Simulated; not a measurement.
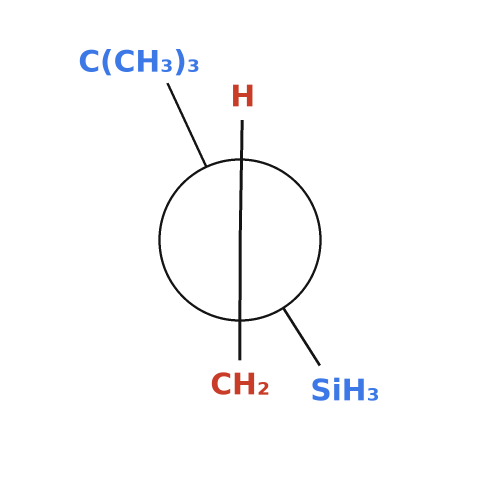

A Newman projection along the C–N bond, carbon in front; angles are drawn as computed, but eclipsed bonds slightly apart. The computed structure is the end point of a PBE0-D4/def2-TZVP optimisation. No frequency run is at hand to confirm it as a minimum.

Which molecule is it?

Answer. C6H15NSi, C=CN([SiH3])C(C)(C)C

What is the torsion angle from the front CH2 to the back SiH3? The sign is positive where the front bond must turn clockwise to cover the back bond.

Answer. −32°, synclinal (gauche).

Cost: the PBE0-D4/def2-TZVP relaxation behind this took 22 s of wall time on one NVIDIA H100 GPU, with 4 threads of AMD EPYC 7R13. Shared host and GPU; development build.
